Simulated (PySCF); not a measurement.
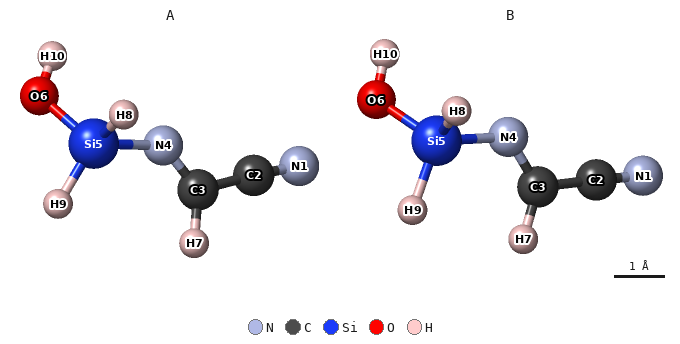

Two geometries of C₂H₄N₂OSi, drawn at one scale. One is the start of a relaxation, the other its converged end. Style: ball-and-stick. Shown at a tilt.

All numbers below come from PBE0-D3(BJ)/def2-SVP geometry optimisation, gas phase (PySCF 2.14.0, density-fitted response routines). 

Question: Which one is relaxed?

Answer: Structure B is the relaxed one. The start comes from GFN2-xTB. Its atoms were then displaced at random by about 0.01 Å. Over 11 geometry steps the energy falls by 5.86 kcal/mol. The atom that moves furthest after the best rigid fit is H9 (0.33 Å). Largest moves by element: H 0.33 Å, N 0.21 Å, O 0.11 Å, C 0.10 Å, Si 0.09 Å. Among the contacts that change: Si5–H9 1.430 → 1.490 Å, C3–N4 1.207 → 1.263 Å, Si5–O6 1.622 → 1.652 Å, Si5–H8 1.464 → 1.490 Å. Bond angles that change, for instance: C3–N4–Si5 132.9° → 124.4°, N4–Si5–H9 118.3° → 111.7°, N4–Si5–H8 100.4° → 105.1°. The run took 45 s on 1 thread of Arm Neoverse V2, with other jobs on the host.
